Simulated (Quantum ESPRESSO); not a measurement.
# The (110) face of zinc-blende GaP (18-atom slab): surface electronic structure, part 3 of 5

Aim: the bands that angle-resolved photoemission would see on the (110) face of zinc-blende GaP (18-atom slab), and the vacuum level.

Quantum ESPRESSO 7.5; DFT, PBEsol, plane waves, ultrasoft GBRV pseudopotentials, scalar-relativistic.

So far, gap on the k-mesh (eV): step 3 (self-consistent run) 0.991.

**5. Projected DOS and spectra**

projwfc.x splits the states by atom and shell, which the spectra need, since each shell has its own cross section.

projwfc.in

```
&projwfc
  prefix = 'pes'
  outdir = './tmp'
  filpdos = 'pes'
  ngauss = 0
  degauss = 0.00882
  DeltaE = 0.05
  Emin = -27.29
  Emax = 14.71
/
```

Started as:

```bash
$ OMP_NUM_THREADS=1 mpirun -n 4 projwfc.x -in projwfc.in > projwfc.out
```

Log:

```text
[banner, memory and clock lines left out]
Program PROJWFC v.7.5 starts

          URL

     ./tmp/pes.save/

     IMPORTANT: XC functional enforced from input :
     Exchange-correlation= PBESOL
                           (   1   4  10   8   0   0   0)
     Any further DFT definition will be discarded
     Please, verify this is what you really want

     Check: negative core charge=   -0.000001

     negative rho (up, down):  7.157E-04 0.000E+00

     Gaussian broadening (read from input): ngauss,degauss=   0    0.008820

     Calling projwave ....
     one sub-group per band group will be used

     linear algebra parallelized on   4 procs

  Problem Sizes
  natomwfc =          144
  nx       =           72
  nbnd     =          129
  nkstot   =           20
  npwx     =         4561
  nkb      =          324

     Atomic states used for projection
     (read from pseudopotential files):

     state #   1: atom   1 (P  ), wfc  1 (l=0 m= 1)
     state #   2: atom   1 (P  ), wfc  2 (l=1 m= 1)
     state #   3: atom   1 (P  ), wfc  2 (l=1 m= 2)
     state #   4: atom   1 (P  ), wfc  2 (l=1 m= 3)
     state #   5: atom   2 (Ga ), wfc  1 (l=1 m= 1)
     state #   6: atom   2 (Ga ), wfc  1 (l=1 m= 2)
     state #   7: atom   2 (Ga ), wfc  1 (l=1 m= 3)
     state #   8: atom   2 (Ga ), wfc  2 (l=2 m= 1)
     state #   9: atom   2 (Ga ), wfc  2 (l=2 m= 2)
     state #  10: atom   2 (Ga ), wfc  2 (l=2 m= 3)
     state #  11: atom   2 (Ga ), wfc  2 (l=2 m= 4)
     state #  12: atom   2 (Ga ), wfc  2 (l=2 m= 5)
     state #  13: atom   2 (Ga ), wfc  3 (l=0 m= 1)
     state #  14: atom   2 (Ga ), wfc  4 (l=1 m= 1)
     state #  15: atom   2 (Ga ), wfc  4 (l=1 m= 2)
     state #  16: atom   2 (Ga ), wfc  4 (l=1 m= 3)
     state #  17: atom   3 (Ga ), wfc  1 (l=1 m= 1)
     state #  18: atom   3 (Ga ), wfc  1 (l=1 m= 2)
     state #  19: atom   3 (Ga ), wfc  1 (l=1 m= 3)
     state #  20: atom   3 (Ga ), wfc  2 (l=2 m= 1)
[...]
state #  29: atom   4 (P  ), wfc  1 (l=0 m= 1)
     state #  30: atom   4 (P  ), wfc  2 (l=1 m= 1)
     state #  31: atom   4 (P  ), wfc  2 (l=1 m= 2)
     state #  32: atom   4 (P  ), wfc  2 (l=1 m= 3)
[...]
state #  45: atom   6 (P  ), wfc  1 (l=0 m= 1)
     state #  46: atom   6 (P  ), wfc  2 (l=1 m= 1)
     state #  47: atom   6 (P  ), wfc  2 (l=1 m= 2)
     state #  48: atom   6 (P  ), wfc  2 (l=1 m= 3)
[...]
state #  61: atom   8 (P  ), wfc  1 (l=0 m= 1)
     state #  62: atom   8 (P  ), wfc  2 (l=1 m= 1)
     state #  63: atom   8 (P  ), wfc  2 (l=1 m= 2)
     state #  64: atom   8 (P  ), wfc  2 (l=1 m= 3)
[...]
state # 125: atom  16 (P  ), wfc  1 (l=0 m= 1)
     state # 126: atom  16 (P  ), wfc  2 (l=1 m= 1)
     state # 127: atom  16 (P  ), wfc  2 (l=1 m= 2)
     state # 128: atom  16 (P  ), wfc  2 (l=1 m= 3)
[...]
state # 133: atom  17 (Ga ), wfc  2 (l=2 m= 2)
     state # 134: atom  17 (Ga ), wfc  2 (l=2 m= 3)
     state # 135: atom  17 (Ga ), wfc  2 (l=2 m= 4)
     state # 136: atom  17 (Ga ), wfc  2 (l=2 m= 5)
     state # 137: atom  17 (Ga ), wfc  3 (l=0 m= 1)
     state # 138: atom  17 (Ga ), wfc  4 (l=1 m= 1)
     state # 139: atom  17 (Ga ), wfc  4 (l=1 m= 2)
     state # 140: atom  17 (Ga ), wfc  4 (l=1 m= 3)
     state # 141: atom  18 (P  ), wfc  1 (l=0 m= 1)
     state # 142: atom  18 (P  ), wfc  2 (l=1 m= 1)
     state # 143: atom  18 (P  ), wfc  2 (l=1 m= 2)
     state # 144: atom  18 (P  ), wfc  2 (l=1 m= 3)

 k =   0.0000000000  0.0000000000  0.0000000000
==== e(   1) =   -91.84149 eV ====
     psi = 0.337*[#   5]+0.337*[# 129]+0.163*[#   7]+0.163*[# 131]
    |psi|^2 = 1.000
==== e(   2) =   -91.84147 eV ====
     psi = 0.337*[#   5]+0.337*[# 129]+0.163*[#   7]+0.163*[# 131]
    |psi|^2 = 1.000
==== e(   3) =   -91.69397 eV ====
     psi = 0.337*[#   7]+0.337*[# 131]+0.163*[#   5]+0.163*[# 129]
    |psi|^2 = 1.000
==== e(   4) =   -91.69397 eV ====
     psi = 0.336*[#   7]+0.336*[# 131]+0.163*[#   5]+0.163*[# 129]
    |psi|^2 = 1.000
==== e(   5) =   -91.66884 eV ====
     psi = 0.500*[#   6]+0.500*[# 130]
    |psi|^2 = 1.000
==== e(   6) =   -91.66881 eV ====
     psi = 0.500*[#   6]+0.500*[# 130]
    |psi|^2 = 1.000
==== e(   7) =   -91.62878 eV ====
     psi = 0.998*[#  65]
    |psi|^2 = 1.000
==== e(   8) =   -91.62836 eV ====
     psi = 0.999*[#  67]
    |psi|^2 = 1.000
==== e(   9) =   -91.62753 eV ====
     psi = 0.999*[#  66]
    |psi|^2 = 1.000
==== e(  10) =   -91.62491 eV ====
     psi = 0.491*[#  33]+0.491*[#  97]+0.007*[#  35]+0.007*[#  99]+0.002*[#  65]

    |psi|^2 = 1.000
==== e(  11) =   -91.62473 eV ====
     psi = 0.492*[#  33]+0.492*[#  97]+0.008*[#  35]+0.008*[#  99]
    |psi|^2 = 1.000
==== e(  12) =   -91.61752 eV ====
     psi = 0.466*[#  35]+0.466*[#  99]+0.014*[#  51]+0.014*[#  83]+0.013*[#  49]
          +0.013*[#  81]+0.008*[#  33]+0.008*[#  97]
    |psi|^2 = 1.000
==== e(  13) =   -91.61746 eV ====
     psi = 0.407*[#  35]+0.407*[#  99]+0.061*[#  49]+0.061*[#  81]+0.025*[#  51]
          +0.025*[#  83]+0.007*[#  33]+0.007*[#  97]
    |psi|^2 = 1.000
==== e(  14) =   -91.61728 eV ====
     psi = 0.371*[#  49]+0.371*[#  81]+0.082*[#  35]+0.082*[#  99]+0.046*[#  51]
          +0.046*[#  83]
    |psi|^2 = 1.000
==== e(  15) =   -91.61709 eV ====
     psi = 0.396*[#  49]+0.396*[#  81]+0.081*[#  51]+0.081*[#  83]+0.023*[#  35]
          +0.023*[#  99]
    |psi|^2 = 1.000
==== e(  16) =   -91.61588 eV ====
     psi = 0.428*[#  51]+0.428*[#  83]+0.068*[#  49]+0.068*[#  81]+0.004*[#  35]
          +0.004*[#  99]
    |psi|^2 = 1.000
[...]
psi = 0.405*[#  51]+0.405*[#  83]+0.091*[#  49]+0.091*[#  81]+0.003*[#  35]
          +0.003*[#  99]
[...]
psi = 0.494*[#  50]+0.494*[#  82]+0.005*[#  34]+0.005*[#  98]
[...]
psi = 0.487*[#  50]+0.487*[#  82]+0.013*[#  34]+0.013*[#  98]
[...]
psi = 0.494*[#  34]+0.494*[#  98]+0.005*[#  50]+0.005*[#  82]
[...]
psi = 0.487*[#  34]+0.487*[#  98]+0.013*[#  50]+0.013*[#  82]
[...]
psi = 0.500*[#  18]+0.500*[# 114]
[...]
psi = 0.500*[#  18]+0.500*[# 114]
[...]
psi = 0.462*[#  19]+0.462*[# 115]+0.037*[#  17]+0.037*[# 113]
[...]
psi = 0.462*[#  19]+0.462*[# 115]+0.038*[#  17]+0.038*[# 113]
[...]
psi = 0.462*[#  17]+0.462*[# 113]+0.038*[#  19]+0.038*[# 115]
[...]
psi = 0.462*[#  17]+0.462*[# 113]+0.037*[#  19]+0.037*[# 115]
[...]
psi = 0.373*[#  10]+0.373*[# 134]+0.083*[#   8]+0.083*[# 132]+0.017*[#  11]
[...]
+0.003*[# 119]+0.001*[#  38]+0.001*[# 102]
[...]
+0.002*[#  56]+0.002*[#  88]+0.001*[#   9]+0.001*[# 133]
[...]
+0.002*[#  70]+0.002*[# 118]
[...]
+0.002*[#  88]+0.001*[#  12]+0.001*[# 136]
[...]
+0.002*[# 117]
[...]
+0.002*[#  53]+0.002*[#  85]+0.001*[#   9]+0.001*[# 133]
[...]
+0.003*[# 134]+0.001*[#  23]+0.001*[# 119]
[...]
+0.001*[# 135]
[...]
+0.001*[# 135]
[...]
+0.002*[# 101]
[...]
+0.002*[# 101]
[...]
+0.001*[#  46]+0.001*[# 110]
[...]
+0.002*[#  70]+0.001*[#  54]+0.001*[#  86]
[...]
+0.002*[#  86]
[...]
+0.001*[# 106]+0.001*[# 112]+0.001*[#   4]+0.001*[# 144]
[...]
+0.001*[# 135]+0.001*[# 144]+0.001*[#  20]
[...]
+0.001*[#  70]+0.001*[#  84]
[...]
+0.002*[#  30]+0.002*[# 126]+0.001*[#  62]+0.001*[#  94]
[...]
+0.001*[#  48]+0.001*[# 112]+0.001*[#  45]+0.001*[# 109]
[...]
+0.001*[#  46]+0.001*[# 110]
[...]
+0.002*[#  96]+0.002*[#  42]+0.002*[# 106]+0.001*[#  70]
[...]
+0.002*[#  93]+0.002*[# 122]+0.001*[#  44]+0.001*[#  45]
[...]
+0.001*[# 121]+0.001*[#  74]
[...]
+0.001*[# 128]+0.001*[#  38]
[...]
+0.002*[#  32]+0.002*[# 128]+0.002*[#  14]+0.002*[# 138]
[...]
+0.002*[# 121]+0.001*[#  76]+0.001*[#  60]+0.001*[#  92]
[...]
+0.001*[#  93]+0.001*[# 110]
[...]
+0.003*[# 141]+0.001*[#  60]+0.001*[#  92]+0.001*[#  76]
[...]
+0.002*[#  42]+0.002*[# 106]+0.001*[#  61]+0.001*[#  93]
[...]
+0.002*[#  30]+0.002*[# 126]+0.001*[#  62]+0.001*[#  94]
[...]
+0.001*[#  62]+0.001*[#  94]
[...]
+0.002*[#  32]+0.002*[# 128]+0.001*[#  41]+0.001*[# 105]
[...]
k =   0.0000000000  0.1178510938  0.0000000000
[...]
psi = 0.337*[#   5]+0.337*[# 129]+0.163*[#   7]+0.163*[# 131]
[...]
psi = 0.336*[#   5]+0.336*[# 129]+0.163*[#   7]+0.163*[# 131]
[...]
psi = 0.336*[#   7]+0.336*[# 131]+0.163*[#   5]+0.163*[# 129]
[...]
psi = 0.500*[#   6]+0.500*[# 130]
[...]
psi = 0.500*[#   6]+0.500*[# 130]
[...]
psi = 0.998*[#  65]
[...]
psi = 1.000*[#  67]
[...]
psi = 0.999*[#  66]
[...]
psi = 0.492*[#  50]+0.492*[#  82]+0.007*[#  34]+0.007*[#  98]
[...]
psi = 0.496*[#  50]+0.496*[#  82]+0.004*[#  34]+0.004*[#  98]
[...]
psi = 0.492*[#  34]+0.492*[#  98]+0.007*[#  50]+0.007*[#  82]
[...]
psi = 0.496*[#  34]+0.496*[#  98]+0.004*[#  50]+0.004*[#  82]
[...]
psi = 0.500*[#  18]+0.500*[# 114]
[...]
psi = 0.500*[#  18]+0.500*[# 114]
[...]
psi = 0.463*[#  19]+0.463*[# 115]+0.037*[#  17]+0.037*[# 113]
[...]
psi = 0.462*[#  19]+0.462*[# 115]+0.038*[#  17]+0.038*[# 113]
[...]
psi = 0.462*[#  17]+0.462*[# 113]+0.038*[#  19]+0.038*[# 115]
[...]
psi = 0.462*[#  17]+0.462*[# 113]+0.037*[#  19]+0.037*[# 115]
[...]
+0.001*[#  70]
[...]
+0.020*[# 110]+0.015*[#   4]+0.015*[#  13]+0.015*[# 137]+0.0
[... cut ...]
  23]+0.002*[# 119]

[...]
+0.001*[# 139]
[...]
+0.002*[# 132]
[...]
+0.002*[# 120]+0.002*[#  64]+0.002*[#  96]
[...]
+0.008*[# 134]+0.002*[#  24]+0.002*[# 120]
[...]
+0.007*[#  87]+0.004*[#  78]+0.002*[#  22]+0.002*[# 118]
[...]
+0.001*[#   8]+0.001*[# 132]+0.001*[#  53]+0.001*[#  85]
[...]
+0.007*[#  87]+0.002*[#  22]+0.002*[# 118]
[...]
+0.002*[#  85]
[...]
+0.002*[#  23]+0.002*[# 119]
[...]
+0.002*[# 125]+0.001*[#  32]+0.001*[# 128]
[...]
+0.002*[#   8]+0.002*[# 132]+0.001*[#  29]+0.001*[# 125]
[...]
+0.006*[#  11]+0.006*[# 135]+0.006*[#  56]+0.006*[#  88]
[...]
+0.004*[#  52]+0.004*[#  84]+0.002*[#   9]+0.002*[# 133]
[...]
+0.003*[#  52]+0.003*[#  84]
[...]
+0.001*[# 117]
[...]
+0.002*[#  56]+0.002*[#  88]+0.002*[# 117]
[...]
+0.002*[# 133]
[...]
+0.001*[#  86]+0.001*[#  52]+0.001*[#  84]
[...]
+0.002*[#  86]+0.001*[#  52]+0.001*[#  69]+0.001*[#  84]
[...]
+0.001*[#  24]+0.001*[#  53]+0.001*[#  85]+0.001*[# 120]
[...]
+0.002*[#  53]+0.002*[#  85]+0.001*[#  24]+0.001*[# 120]
[...]
+0.001*[#   9]+0.001*[# 133]
[...]
+0.001*[#   9]+0.001*[# 133]
[...]
+0.001*[# 134]
[...]
+0.001*[#  87]+0.001*[#  46]+0.001*[# 110]
    |psi|^2 = 0.999
==== e(  75) =    -7.97257 eV ====
     psi = 0.202*[#  29]+0.202*[# 125]+0.088*[#  61]+0.088*[#  93]+0.051*[#  41]
[...]
+0.002*[# 100]+0.001*[#  42]+0.001*[# 106]
    |psi|^2 = 0.999
==== e(  76) =    -7.82554 eV ====
     psi = 0.263*[#  45]+0.263*[# 109]+0.056*[#  43]+0.056*[# 107]+0.043*[#  25]
[...]
+0.001*[# 112]+0.001*[# 136]
    |psi|^2 = 0.999
==== e(  77) =    -7.66391 eV ====
     psi = 0.227*[#  29]+0.227*[# 125]+0.076*[#  61]+0.076*[#  93]+0.046*[#  27]
[...]
+0.001*[#  44]
    |psi|^2 = 0.999
==== e(  78) =    -7.49367 eV ====
     psi = 0.275*[#  77]+0.110*[#  45]+0.110*[# 109]+0.058*[#  75]+0.058*[#   1]
[...]
|psi|^2 = 0.999
==== e(  79) =    -7.36930 eV ====
     psi = 0.224*[#  61]+0.224*[#  93]+0.099*[#  29]+0.099*[# 125]+0.048*[#  74]
[...]
+0.001*[#  10]+0.001*[# 134]
    |psi|^2 = 0.999
==== e(  80) =    -6.96827 eV ====
     psi = 0.283*[#   1]+0.283*[# 141]+0.078*[#  15]+0.078*[# 139]+0.040*[#  45]
[...]
+0.003*[# 124]+0.002*[#  78]+0.002*[#  58]+0.002*[#  90]+0.001*[#   9]
          +0.001*[#  60]+0.001*[#  92]+0.001*[#  63]+0.001*[#  95]+0.001*[# 133]
          +0.001*[#  40]+0.001*[# 104]
    |psi|^2 = 0.998
==== e(  81) =    -6.91328 eV ====
     psi = 0.250*[#   1]+0.250*[# 141]+0.068*[#  15]+0.068*[# 139]+0.066*[#  45]
          +0.066*[# 109]+0.036*[#  77]+0.035*[#  26]+0.035*[# 122]+0.015*[#  43]
          +0.015*[# 107]+0.011*[#  58]+0.011*[#  90]+0.010*[#  25]+0.010*[# 121]
          +0.008*[#  75]+0.006*[#  12]+0.006*[# 136]+0.004*[#  22]+0.004*[# 118]
          +0.003*[#   2]+0.003*[# 142]+0.002*[#  31]+0.002*[#  40]+0.002*[# 104]
          +0.002*[# 127]+0.001*[#  28]+0.001*[#  54]+0.001*[#  86]+0.001*[# 124]
          +0.001*[#   9]+0.001*[# 133]
    |psi|^2 = 0.999
==== e(  82) =    -4.32060 eV ====
     psi = 0.141*[#  41]+0.141*[# 105]+0.096*[#  47]+0.096*[# 111]+0.075*[#  73]
          +0.045*[#  62]+0.045*[#  94]+0.039*[#  79]+0.036*[#  32]+0.036*[# 128]
          +0.034*[#
```

Elapsed: 6 s, on 4 MPI ranks of AMD EPYC 9R14 (Zen 4), shared host.

Numbers from this step:

* zero of energy: valence-band maximum
* gap from the DOS mesh: 0.991 eV
* share of occupied states in no projected shell: 0.002 of the occupied states in the window

The DOS has structure finer than the step of the table below, so its rows give means over 2 eV, whole bins alone (the curve runs from -16.5 to 4.35 eV). Peaks (eV: height): total -14.4: 274; P 3p -2.5: 8.71, -2.0: 9.13, -1.1: 7.98, -0.7: 8.25; Ga 4p -2.9: 3.73, -2.5: 4.97, -2.0: 4.72, 2.0: 3.78; P 3s -14.5: 1.76, -9.7: 6.62, -6.2: 0.828, 2.8: 1.29; Ga 4s -10.3: 1.56, -6.3: 5.97, 2.8: 3.68.

Table of DOS by E, zero at the valence-band maximum; means over each step; values in states/eV/cell:

| E (eV) | total | P 3p | Ga 4p | P 3s | Ga 4s | Ga 3d |
| --- | --- | --- | --- | --- | --- | --- |
| -14 | 45.0 | 0.120 | 0.0483 | 0.242 | 0.0149 | 44.5 |
| -12 | 1.92 | 0.110 | 0.238 | 1.01 | 0.520 | 0.0406 |
| -10 | 7.07 | 0.278 | 1.53 | 4.15 | 0.871 | 0.225 |
| -8 | 0.0138 | 4.3e-4 | 0.00357 | 0.00881 | 5.8e-4 | 3.8e-4 |
| -6 | 6.40 | 2.88 | 0.678 | 0.452 | 2.33 | 0.0251 |
| -4 | 5.79 | 3.07 | 1.65 | 0.388 | 0.631 | 0.0273 |
| -2 | 11.8 | 7.47 | 3.67 | 0.224 | 0.301 | 0.0518 |
| 0 | 3.05 | 2.35 | 0.540 | 0.0859 | 0.0271 | 0.0173 |
| 2 | 6.98 | 1.71 | 2.43 | 0.620 | 1.51 | 0.0137 |

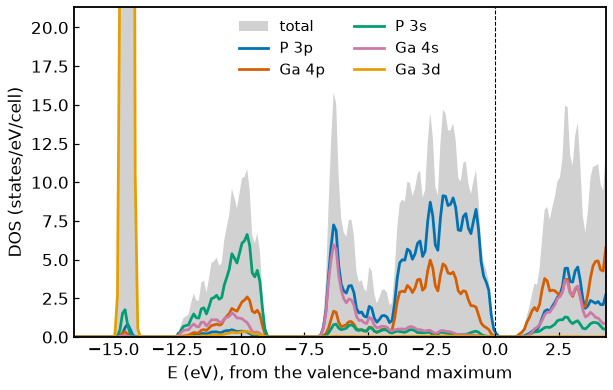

DOS against E. The peaks of deep states run off the scale.

Sums over each group's atoms; a table of it gives point samples, which can step over narrow peaks. DOS of the group against E, zero at the valence-band maximum; 7 of 25 lines; values in states/eV:

| E (eV) | other layers: P 3p | other layers: Ga 4p | other layers: P 3s | other layers: Ga 4s | layer 3: P 3p | middle: P 3p | layer 2: P 3p |
| --- | --- | --- | --- | --- | --- | --- | --- |
| -16 | 0 | 0 | 0 | 0 | 0 | 0 | 0 |
| -14 | 0.00206 | 2.8e-4 | 4.9e-4 | 6.0e-5 | 5.6e-4 | 1.1e-4 | 8.2e-4 |
| -12 | 0.0492 | 0.0972 | 0.613 | 0.353 | 0.00938 | 0.0157 | 0.00703 |
| -10 | 0.201 | 1.16 | 3.15 | 0.639 | 0.0317 | 0.0414 | 0.0487 |
| -8 | 0 | 0 | 0 | 0 | 0 | 0 | 0 |
| -6 | 1.90 | 0.441 | 0.295 | 1.61 | 0.407 | 0.289 | 0.546 |
| -4 | 1.09 | 0.630 | 0.168 | 0.237 | 0.275 | 0.265 | 0.195 |
| -2 | 4.76 | 2.42 | 0.147 | 0.213 | 0.928 | 1.03 | 0.922 |
| 0 | 0.301 | 0.0441 | 0.00333 | 0.00172 | 0.0671 | 0.0535 | 0.0664 |
| 2 | 0.912 | 1.74 | 0.326 | 0.790 | 0.129 | 0.112 | 0.229 |
| 4 | 1.22 | 2.56 | 0.513 | 0.693 | 0.207 | 0.187 | 0.233 |

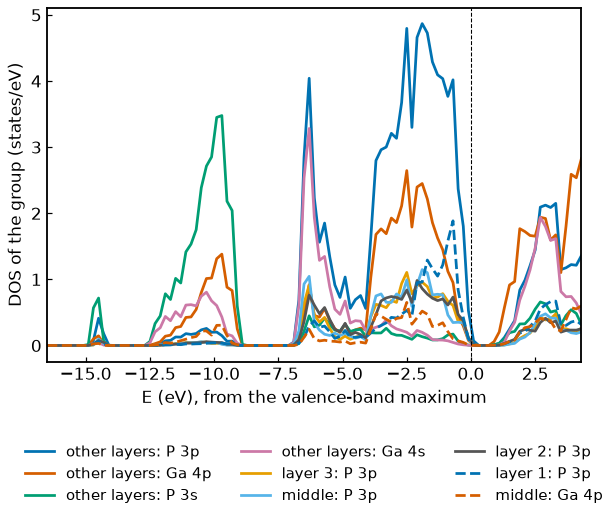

DOS of the group, plotted against E.

Simulated valence spectra by photon energy, shown to 13 eV, since a deeper line would dwarf them at some energies; the 100 % can be that line's tail at the edge; this run's widths, added to any smearing of the DOS itself: Gaussian 0.35 eV, Lorentzian 0.05 eV. The intensity by binding energy, zero at the valence-band maximum; values in % of the maximum within 13 eV:

| binding energy (eV) | 21.2 eV | 150 eV | 1486.7 eV | 9251.7 eV |
| --- | --- | --- | --- | --- |
| -1 | 0.403 | 0.540 | 0.243 | 0.100 |
| 0 | 8.66 | 8.26 | 3.21 | 0.935 |
| 1 | 92.6 | 89.9 | 33.4 | 12.2 |
| 2 | 94.2 | 72.2 | 41.5 | 20.0 |
| 3 | 61.4 | 43.0 | 33.7 | 21.1 |
| 4 | 22.5 | 20.7 | 19.3 | 16.6 |
| 5 | 18.1 | 23.4 | 23.7 | 27.5 |
| 6 | 35.6 | 44.0 | 52.1 | 70.6 |
| 7 | 1.71 | 2.43 | 3.18 | 4.58 |
| 8 | 0.296 | 1.47 | 0.977 | 0.669 |
| 9 | 6.96 | 24.0 | 19.8 | 13.9 |
| 10 | 24.3 | 69.8 | 97.3 | 92.1 |
| 11 | 9.12 | 29.9 | 47.6 | 51.3 |
| 12 | - | 14.1 | 20.6 | 23.6 |

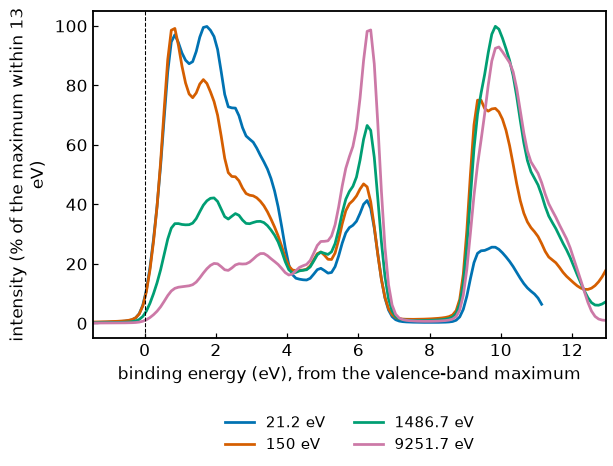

Intensity against binding energy.

Maxima picked by a test of local sharpness, so broad peaks and shoulders can be missing; peaks within 0.45 eV of a curve's cut are left out. Valence peaks, by row:

| photon energy (eV) | binding energy (eV) | height (% of the maximum within 13 eV) | main shell | its share (%) |
| --- | --- | --- | --- | --- |
| 21.2 | 9.774 | 25.68 | Ga 4p | 53.64 |
| 21.2 | 6.224 | 41.38 | P 3p | 79.74 |
| 21.2 | 4.924 | 18.55 | P 3p | 74.64 |
| 21.2 | 1.724 | 100 | P 3p | 72.57 |
| 21.2 | 0.8241 | 97.25 | P 3p | 83.77 |
| 150 | 14.52 | 8844 | Ga 3d | 99.89 |
| 150 | 9.824 | 72.37 | P 3s | 65.54 |
| 150 | 9.374 | 75.86 | P 3s | 73.62 |
| 150 | 6.174 | 47.04 | P 3p | 57.65 |
| 150 | 4.924 | 24.07 | P 3p | 54.34 |
| 150 | 1.674 | 81.94 | P 3p | 88.08 |
| 150 | 0.8241 | 100 | P 3p | 88.02 |
| 1487 | 14.47 | 3398 | Ga 3d | 99.64 |
| 1487 | 9.874 | 100 | P 3s | 74.17 |
| 1487 | 6.274 | 67.02 | Ga 4s | 63.41 |
| 1487 | 4.974 | 23.94 | Ga 4s | 46.78 |
| 1487 | 3.224 | 34.31 | P 3p | 34.83 |
| 1487 | 2.574 | 36.94 | P 3p | 42.18 |
| 1487 | 1.924 | 42.24 | P 3p | 46.75 |
| 1487 | 0.8741 | 33.62 | P 3p | 56.84 |
| 9252 | 14.47 | 248.6 | Ga 3d | 95.47 |
| 9252 | 9.924 | 93.14 | P 3s | 72.74 |
| 9252 | 6.324 | 100 | Ga 4s | 88.87 |
| 9252 | 3.324 | 23.55 | Ga 4s | 49.58 |
| 9252 | 1.974 | 20.19 | Ga 4s | 35.19 |

[end of part 3 of 5]

[Logs are printed without paths, hosts, clocks, repeated set-up lines and the standing remarks that a program may print on its own settings, such as how far it seeks lower states.]

[Hosts, paths, dates, database ids (printed as entryN), source tags and the programs' standing remarks are cut or masked in the printed files.]

[Maps of the electrostatic potential energy from the unnamed code leave out the sawtooth potential of an applied field or a dipole correction, so their vacuum need not be flat; work functions include it.]
